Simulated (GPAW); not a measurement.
# As K-edge XANES of zinc-blende (AlAs)₁₋ₓ(InAs)ₓ at x = 0.875

Aim: the As K edge in zinc-blende (AlAs)₁₋ₓ(InAs)ₓ at x = 0.875, one member of a composition series.

Main program and level: GPAW 26.7.0; X-ray absorption from dipole matrix elements to empty bands, plane-wave PAW LDA.

## 1. The structure

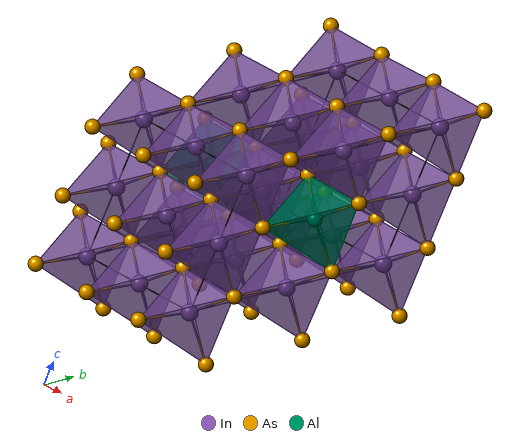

The cell as given, slightly off an axis (indium purple, arsenic orange, aluminium teal). Some periodic images of atoms are drawn too.

The cell holds 16 atoms: 7 In, 8 As and 1 Al. Cell: a = 8.497 Å, b = 8.497 Å, c = 8.497 Å, α = 60.0°, β = 60.0°, γ = 60.0°. 16-atom zinc-blende cell, 7 of 8 Al sites taken by In at random, lattice constants typed for the ends and interpolated (Vegard).

## 2. Relaxation

Bond lengths around the absorber set the edge shape, so the atoms are relaxed before any spectrum.

The input, relax.py:

```python
import numpy as np
from ase import Atoms
from ase.parallel import parprint, paropen
from gpaw import GPAW, PW, FermiDirac, Mixer, MixerDif, setup_paths
from ase.optimize import BFGS

atoms = Atoms('InAsInAsInAsAlAsInAsInAsInAsInAs',
    cell=[[0, 6.008375, 6.008375],
     [6.008375, 0, 6.008375],
     [6.008375, 6.008375, 0]],
    scaled_positions=[[0.001245, 0.998127, 0.997101],
     [0.125344, 0.124888, 0.11999],
     [0.002015, 0.000745, 0.501771],
     [0.125286, 0.125264, 0.62458],
     [0.999471, 0.499362, 0.999971],
     [0.127479, 0.627846, 0.126799],
     [0.000133, 0.497032, 0.499741],
     [0.124169, 0.6233, 0.624749],
     [0.500285, 0.002446, 0.001753],
     [0.622941, 0.126537, 0.126087],
     [0.499808, 0.999146, 0.497756],
     [0.624701, 0.123038, 0.6261],
     [0.500672, 0.502323, 0.998144],
     [0.624909, 0.627594, 0.123325],
     [0.499026, 0.495838, 0.5033],
     [0.623617, 0.625119, 0.625686]],
    pbc=True)
atoms.calc = GPAW(legacy_gpaw=True, mode=PW(400, force_complex_dtype=True), xc='LDA', setups={},
    kpts={'size': (3, 3, 3), 'gamma': True}, occupations=FermiDirac(0.08),
    charge=0, mixer=Mixer(0.1, 5, 50), maxiter=150,
    convergence={'density': 0.0001, 'eigenstates': 1e-6}, txt='relax.txt')
steps = []
opt = BFGS(atoms, logfile='-')
opt.attach(lambda: steps.append([atoms.get_potential_energy(), float(np.linalg.norm(atoms.get_forces(), axis=1).max())]))
done = opt.run(fmax=0.05, steps=30)
out = dict(done=bool(done), steps=steps, frac=atoms.get_scaled_positions().tolist())
import json
with paropen('out.json', 'w') as f:
    json.dump(out, f)
```

On the command line:

```sh
$ OMP_NUM_THREADS=1 mpirun -n 4 gpaw python relax.py
```

Numbers of over 12 decimals in the logs are rounded to 6 here.

The log of the run:

```text
Input parameters:
  convergence: {density: 0.0001,
                eigenstates: 1e-06}
  kpts: {gamma: True,
         size: (3, 3, 3)}
  maxiter: 150
  mixer: {backend: pulay,
          beta: 0.1,
          method: separate,
          nmaxold: 5,
          weight: 50}
  mode: {ecut: 400.0,
         force_complex_dtype: True,
         name: pw}
  occupations: {fixmagmom: False,
                name: fermi-dirac,
[...]
Forces in eV/Ang:
[...]
14 In    0.03636   -0.00044    0.01453
 15 As    0.02925   -0.01531   -0.02065
Step     Time          Energy          fmax
BFGS:    0 02:14:17      -73.876059        0.992727
BFGS:    1 02:14:52      -73.933668        0.862567
BFGS:    2 02:15:39      -74.086250        0.148114
BFGS:    3 02:15:59      -74.088269        0.137582
BFGS:    4 02:16:32      -74.091552        0.072976
BFGS:    5 02:16:52      -74.092515        0.039154
[key lines of the parts left out:]
Converged after 4 iterations.
Dipole moment: (-22.523247, -25.275055, -25.350125) |e|*Ang
Free energy:    -74.092515
Fermi level: 4.53426
```

Run time: 3.8 min. Hardware: 4 MPI ranks of Arm Neoverse V2, shared host; peak memory 0.38 GiB; 15 min of CPU time.

In 5 steps the energy fell by 216 meV (energies extrapolated to zero smearing) and the largest force to 0.039 eV/Å. Atom 16 (As; the text counts from 1, the script from 0) is among those that moved most, by 0.11 Å.

## 3. The field without a hole

The ground state comes first: it tells whether the system has a gap, which decides how the excited electron is treated.

The input, scf.py:

```python
import numpy as np
from ase import Atoms
from ase.parallel import parprint, paropen
from gpaw import GPAW, PW, FermiDirac, Mixer, MixerDif, setup_paths
from gpaw.test import gen
setup_paths.insert(0, '.')
gen('As', name='nch1s', xcname='LDA', corehole=(1, 0, 0), write_xml=True)
from gpaw.mpi import world
world.barrier()

atoms = Atoms('InAsInAsInAsAlAsInAsInAsInAsInAs',
    cell=[[0, 6.008375, 6.008375],
     [6.008375, 0, 6.008375],
     [6.008375, 6.008375, 0]],
    scaled_positions=[[0.0001499, 0.9990782, 0.998639],
     [0.1246203, 0.1251092, 0.1238602],
     [0.0015102, 0.9992305, 0.4991284],
     [0.1207464, 0.1394582, 0.619177],
     [0.0006591, 0.5005762, 0.9999524],
     [0.1208304, 0.6196913, 0.1397846],
     [0.9992527, 0.4998401, 0.5001416],
     [0.1193865, 0.6197488, 0.6203527],
     [0.4994058, 0.0013658, 0.0006262],
     [0.624697, 0.1269114, 0.1244928],
     [0.5002959, 0.9986752, 0.4998829],
     [0.6259361, 0.1227168, 0.625641],
     [0.5004985, 0.5025587, 0.9988011],
     [0.6250968, 0.6263371, 0.125752],
     [0.4988335, 0.4979673, 0.5012583],
     [0.639221, 0.6192791, 0.619392]],
    pbc=True)
atoms.calc = calc = GPAW(legacy_gpaw=True, mode=PW(400, force_complex_dtype=True), xc='LDA', setups={1: 'nch1s'},
    kpts={'size': (2, 2, 2), 'gamma': True}, occupations=FermiDirac(0.05),
    charge=0, mixer=Mixer(0.1, 5, 50), maxiter=150,
    convergence={'density': 0.0001, 'eigenstates': 1e-6}, txt='scf.txt')
energy = atoms.get_potential_energy() + calc.get_reference_energy()
ef = calc.get_fermi_level()
out = dict(energy=energy, fermi=ef, forces=atoms.get_forces().tolist())
parprint(f'all-electron energy {energy:.4f} eV, Fermi level {ef:.4f} eV')
ev = np.array([[calc.get_eigenvalues(k, s) for k in range(len(calc.get_ibz_k_points()))] for s in range(calc.get_number_of_spins())])
out['homo'], out['lumo'], out['counts'] = ev[ev < ef].max(), ev[ev > ef].min(), sorted(set((ev < ef).sum((0, 2)).tolist()))
out['filled'] = (ev[:, 0] < ef).sum(1).tolist()
import json
with paropen('out.json', 'w') as f:
    json.dump(out, f)
```

On the command line:

```sh
$ OMP_NUM_THREADS=1 mpirun -n 4 gpaw python scf.py
```

The log of the run:

```text
Input parameters:
  convergence: {density: 0.0001,
                eigenstates: 1e-06}
  kpts: {gamma: True,
         size: (2, 2, 2)}
  maxiter: 150
  mixer: {backend: pulay,
          beta: 0.1,
          method: separate,
          nmaxold: 5,
          weight: 50}
  mode: {ecut: 400.0,
         force_complex_dtype: True,
         name: pw}
  occupations: {fixmagmom: False,
                name: fermi-dirac,
                width: 0.05}
  setups: {1: nch1s}

Initialize ...

[... PAW data sets ...]

Reference energy: -1616777.716841  # eV

Spin-paired calculation

[... convergence settings ...]
Symmetries present (total): 1
  [... symmetry matrices ...]

8 k-points: 2 x 2 x 2 Monkhorst-Pack grid + [1/4,1/4,1/4]
8 k-points in the irreducible part of the Brillouin zone
       k-points in crystal coordinates                weights
   0:     0.00000000    0.00000000    0.00000000          1/8
   1:     0.00000000    0.00000000    0.50000000          1/8
   2:     0.00000000    0.50000000    0.00000000          1/8
   3:     0.00000000    0.50000000    0.50000000          1/8
   4:     0.50000000    0.00000000    0.00000000          1/8
   5:     0.50000000    0.00000000    0.50000000          1/8
   6:     0.50000000    0.50000000    0.00000000          1/8
   7:     0.50000000    0.50000000    0.50000000          1/8

Wave functions: Plane wave expansion
  Cutoff energy: 400.000 eV
  Number of coefficients (min, max): 7823, 7880
  Pulay-stress correction: 0.000000 eV/Ang^3 (de/decut=0.000000)
  Using FFTW library
  Wavefunction extrapolation:
    Improved wavefunction reuse through dual PAW basis

Occupation numbers: Fermi-Dirac:
  width: 0.0500  # eV

Eigensolver
   Davidson(niter=2)

Densities:
  Coarse grid: 40*40*40 grid
  Fine grid: 80*80*80 grid
  Total Charge: 0.000000

Density mixing:
  Method: separate
  Backend: pulay
  Linear mixing parameter: 0.1
  old densities: 5
  Width of damping distribution: 1.1
  Damping of long wavelength oscillations: 50

[... Hamiltonian set-up ...]
Number of atoms: 16
Number of atomic orbitals: 99
Number of bands in calculation: 85
Number of valence electrons: 134
Bands to converge: occupied

... initialized

Initializing position-dependent things.

Density initialized from atomic densities
Creating initial wave functions:
  85 bands from LCAO basis set

                          Al
                                In
                             As
                                  In
                    As
                        In             In
                      As
                              In
             As            As
                                In
                  As
        In          As

           As

Atomic positions and initial magnetic moments

Positions:
   0 In    12.003034    6.001098    6.003737    ( 0.0000,  0.0000,  0.0000)
   1 As     1.495902    1.492964    1.500468    ( 0.0000,  0.0000,  0.0000)
   2 In     9.002702    3.008024    6.012825    ( 0.0000,  0.0000,  0.0000)
   3 As     4.558165    4.445737    1.563407    ( 0.0000,  0.0000,  0.0000)
   4 In     9.015739    6.012049    3.011610    ( 0.0000,  0.0000,  0.0000)
   5 As     4.563216    1.565873    4.449332    ( 0.0000,  0.0000,  0.0000)
   6 Al     6.008265    9.008923    9.007112    ( 0.0000,  0.0000,  0.0000)
[...]
13 As     4.518833    4.511381    7.519084    ( 0.0000,  0.0000,  0.0000)
  14 In     6.003722    6.008927    5.989153    ( 0.0000,  0.0000,  0.0000)
  15 As     7.442400    7.562219    7.561541    ( 0.0000,  0.0000,  0.0000)

Unit cell:
           periodic     x           y           z      points  spacing
  1. axis:    yes    0.000000    6.008375    6.008375    40     0.1734
  2. axis:    yes    6.008375    0.000000    6.008375    40     0.1734
  3. axis:    yes    6.008375    6.008375    0.000000    40     0.1734

  Lengths:   8.497125   8.497125   8.497125
  Angles:   60.000000  60.000000  60.000000

Effective grid spacing dv^(1/3) = 0.1893

iter:   1   -75.323262
iter:   2   -74.506834   -2.09  -1.12
iter:   3   -73.219912   -1.69  -1.19
iter:   4   -73.148598   -3.06  -1.55
iter:   5   -73.120037   -3.02  -1.71
iter:   6   -73.094955c  -3.28  -2.26
iter:   7   -73.089911c  -4.35  -2.48
iter:   8   -73.089655c  -4.86  -2.79
iter:   9   -73.089146c  -4.67  -2.97
iter:  10   -73.088988c  -6.05c -3.37
iter:  11   -73.088955c  -5.70  -3.61
iter:  12   -73.088923c  -6.28c -3.57
iter:  13   -73.088914c  -7.10c -4.01c

Converged after 13 iterations.

Dipole moment: (-22.380286, -25.121280, -25.196317) |e|*Ang

Energy contributions relative to reference atoms: (reference = -1616777.716841)

Kinetic:       +192.759836
Potential:     -177.577753
External:        +0.000000
XC:             -90.319202
Entropy (-ST):   -0.024375
Local:           +2.060392
SIC:             +0.000000
--------------------------
Free energy:    -73.101101
Extrapolated:   -73.088914

Showing only first 2 kpts
 Kpt  Band  Eigenvalues  Occupancy
  0    65      4.48258    1.34663
  0    66      4.48358    1.33778
  0    67      4.48441    1.33044
  0    68      5.33694    0.00000

  1    65      4.00266    1.99993
  1    66      4.00692    1.99993
  1    67      5.62551    0.00000
  1    68      5.74862    0.00000

Fermi level: 4.51874

No gap
No difference between direct/indirect transitions

Forces in eV/Ang:
  0 In   -0.03059    0.00461    0.00601
  1 As    0.00903   -0.00084   -0.00182
  2 In    0.01092    0.04157   -0.00424
  3 As    0.00844   -0.01231    0.00084
  4 In   -0.00906   -0.01338    0.02986
  5 As    0.01782    0.00590    0.00100
  6 Al   -0.00908    0.00822    0.00720
[...]
13 As   -0.01910    0.00023   -0.01472
 14 In    0.04630   -0.00087    0.01726
 15 As   -0.00168    0.01597    0.01147
Scalar-relativistic atomic LDA calculation for As (Arsenic, Z=33)
Core hole in 1s state (1s occupation: 2.0)
600 radial gridpoints.
|------------------------------------------------|
|------------------------------------------------|
[... the atom generator's iteration count ...]

Energy contributions:
-------------------------
Kinetic:    +2298.810624
XC:           -80.495842
Potential:  -4475.454781
-------------------------
Total:      -2257.139999

state      eigenvalue         ekin         rmax
-----------------------------------------------
1s^2.0 :  -429.649646   549.714764        0.030
2s^2.0 :   -54.524652   106.313752        0.170
2p^6.0 :   -47.885737   103.662753        0.136
3s^2.0 :    -6.960589    24.669262        0.522
3p^6.0 :    -4.903404    22.221985        0.521
3d^10.0:    -1.502997    17.049353        0.475
4s^2.0 :    -0.539904     3.098002        1.606
4p^3.0 :    -0.196323     1.805704        1.971
-----------------------------------------------
(units: Bohr and Hartree)

Generating PAW setup
Kinetic energy of the core from tauc = 2313.918695
Cutoffs:
rc(s)=2.000
rc(p)=2.000
rc(d)=2.000
rc(vbar)=1.800
rc(comp)=2.000
rc(nct)=2.000

Kinetic energy of the core states: 2287.197508
Charge: 0.0
Core electrons: 28.0
Valence electrons: 5.0
Pseudo-core charge: 1.220635
Shape function alpha=2.500
Pseudo-electron charge 6.693983
state    eigenvalue         norm
--------------------------------
4s(2) :    -0.539904     1.201804
*s    :     0.460096
4p(3) :    -0.196323     1.023247
*p    :     0.803677
*d    :     0.000000
--------------------------------

Diagonalizing with gridspacing h=0.050

state   all-electron     PAW
-------------------------------
4s:      -0.539904    -0.540221
4p:      -0.196323    -0.196570
*d:                    0.036990
*f:                    0.071517
-------------------------------
all-electron energy -1616850.8058 eV, Fermi level 4.5187 eV
```

The job ended after 36 s (4 MPI ranks; peak memory 0.36 GiB; 2.4 min of CPU time).

The mesh shows no gap, so the system is treated as a metal and the core electron is put at the Fermi level (neutral cell).

## 4. Cell without a hole, the energy reference

The photon energy needs a difference of total energies, so the cell and mesh of the coming hole run are first run without a hole.

scf.py: that of step 3 with these lines changed.

```diff
@@ -32,3 +32,3 @@
 atoms.calc = calc = GPAW(legacy_gpaw=True, mode=PW(400, force_complex_dtype=True), xc='LDA', setups={1: 'nch1s'},
-    kpts={'size': (2, 2, 2), 'gamma': True}, occupations=FermiDirac(0.05),
+    kpts={'size': (3, 3, 3), 'gamma': True}, occupations=FermiDirac(0.1),
     charge=0, mixer=Mixer(0.1, 5, 50), maxiter=150,
```

The log of the run:

```text
Input parameters:
  convergence: {density: 0.0001,
                eigenstates: 1e-06}
  kpts: {gamma: True,
         size: (3, 3, 3)}
  maxiter: 150
  mixer: {backend: pulay,
          beta: 0.1,
          method: separate,
          nmaxold: 5,
          weight: 50}
  mode: {ecut: 400.0,
         force_complex_dtype: True,
         name: pw}
  occupations: {fixmagmom: False,
                name: fermi-dirac,
[...]
4s(2) :    -0.539904     1.201804
*s    :     0.460096
4p(3) :    -0.196323     1.023247
*p    :     0.803677
*d    :     0.000000
--------------------------------

Diagonalizing with gridspacing h=0.050

state   all-electron     PAW
-------------------------------
4s:      -0.539904    -0.540221
4p:      -0.196323    -0.196570
*d:                    0.036990
*f:                    0.071517
-------------------------------
all-electron energy -1616851.8014 eV, Fermi level 4.5788 eV
[key lines of the parts left out:]
Converged after 13 iterations.
Dipole moment: (-22.524176, -25.277187, -25.352141) |e|*Ang
Free energy:    -74.097254
Fermi level: 4.57878
```

Elapsed: 69 s, on 4 MPI ranks; peak memory 0.38 GiB; 4.6 min of CPU time.

Reference energy: -1616851.801 eV with the cores included.

(Continued in part 2 of 2.)

[Banner, clock and machine lines of the logs are left out without a mark of their own.]

[Logs are printed without paths, hosts, clocks, repeated set-up lines and the standing remarks that a program may print on its own settings, such as how far it seeks lower states.]

[Hosts, paths, dates, database ids (printed as entryN), source tags and the programs' standing remarks are cut or masked in the printed files.]

[Lists of maxima count a maximum above −3 eV only where it reaches 4 % of the highest in the window and stands out from its surroundings by 2 % of it (1.5 % where it reaches 55 %); shoulders and weaker maxima are passed over, and of the rest the first, up to two pre-edge ones and the few strongest are named.]
